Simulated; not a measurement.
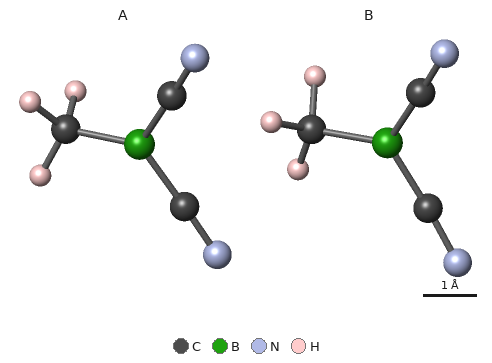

Two geometries of C3H3BN2 (coarse preliminary run), drawn at one scale. One is the start of a relaxation, the other its converged end. Style: ball-and-stick. Shown at a tilt.

All numbers below come from RKS PBE-D4/def2-SVP. (force threshold 0.03 eV/Å; at most 200 steps)

Which geometry has the lower energy?

Answer. Structure A is the relaxed one. The start comes from a force field. After 14 accepted moves (17 points after the start) the energy has fallen by 4.17 kcal/mol. The largest force component goes from 3.3 to 0.027 eV/Å. The line search rejected the trial steps at points 7, 9, 12 of the run, counted from 0. The forces were under the threshold at step 6 (counted from 0), but the run went on from there. The largest moves after the best rigid fit, 0.41 Å, are those of H atoms. By element the largest moves are H 0.41 Å, N 0.26 Å, C 0.11 Å, B 0.05 Å. Some distances before and after: C–H 1.048 → 1.106 Å, B–C 1.601 → 1.558 Å, C–H 1.145 → 1.108 Å, C–N 1.205 → 1.175 Å. Bond angles that change, for instance: H–C–H 111.6° → 106.5°, B–C–N 174.2° → 178.3°, B–C–H 109.7° → 113.4°. Among other motions, groups turn about B–C by about 25°.

Timing: the run behind this (9 atoms in its input) took 33 s (wall time) on 2 threads (processor not recorded). The program was a development build.
